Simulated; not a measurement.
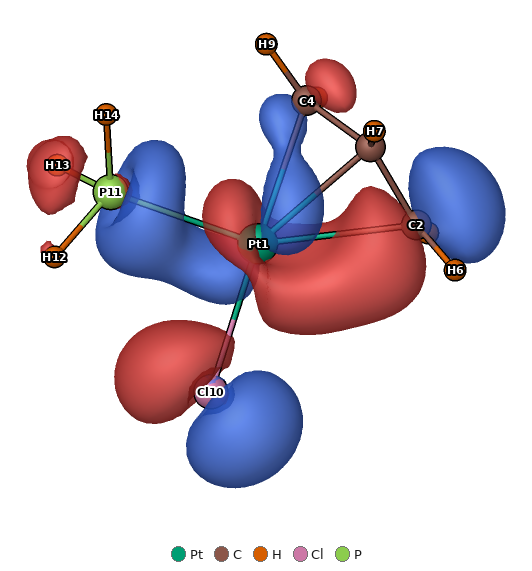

The picture shows: C3H8ClPPt (charge +1, doublet). One frontier orbital at ±0.1 Å⁻³ᐟ² (red and blue are the two phases), seen across its widest extent.

Geometry: B3LYP-D4/def2-SVP; core potentials replace the inner electrons of Pt.

These are results of UKS PBE0-D4/def2-TZVP, not measurements.

The calculation's input:

```
crystal:
  periodic: [false, false, false]
  atoms:
    - {symbol: Pt, position_ang: [0.563238, 0.304354, -0.571288]}
    - {symbol: C, position_ang: [1.730664, 0.166550, 1.435437]}
    - {symbol: C, position_ang: [0.488423, -0.500136, 1.510567]}
    - {symbol: C, position_ang: [-0.697624, 0.230606, 1.252338]}
    - {symbol: H, position_ang: [1.800365, 1.245491, 1.619417]}
    - {symbol: H, position_ang: [2.665388, -0.400555, 1.427496]}
    - {symbol: H, position_ang: [0.462399, -1.593257, 1.570729]}
    - {symbol: H, position_ang: [-0.763065, 1.293075, 1.514077]}
    - {symbol: H, position_ang: [-1.649244, -0.306394, 1.217541]}
    - {symbol: Cl, position_ang: [1.833191, 0.943768, -2.352449]}
    - {symbol: P, position_ang: [-1.256708, -0.236024, -1.897385]}
    - {symbol: H, position_ang: [-0.922761, -0.719505, -3.180367]}
    - {symbol: H, position_ang: [-2.158633, 0.818266, -2.167175]}
    - {symbol: H, position_ang: [-2.095640, -1.246250, -1.378927]}
basis:
  gaussian: {orbitals: def2-TZVP, initial_orbitals: start.molden}
total_charge: 1
magnetization: {spin_polarized: true, initial_magnetization: 1}
hamiltonian: {xc: pbe0, dispersion: d4}
scf: {omitted_lower_state_checks: [starts]}
output: {orbitals: {seedname: orbitals}}
```

Run with:

```sh
dft run in.yaml --threads 4 --pin off --events-out ev --progress --plain --max-ram 8704MiB
```

**Which orbital is it: HOMO (α) or LUMO (α)?**

The HOMO (α), at −11.87 eV. Its weight (Hirshfeld) is mainly on Pt1 (about 30 %), Cl10 (about 25 %), C2 (about 20 %) and P11 (about 10 %).

Cost: the PBE0-D4/def2-TZVP single point behind this (14 atoms in its input) took 26 s of wall time on 4 threads of Arm Neoverse N1. The host was shared with other jobs. The program was a development build.
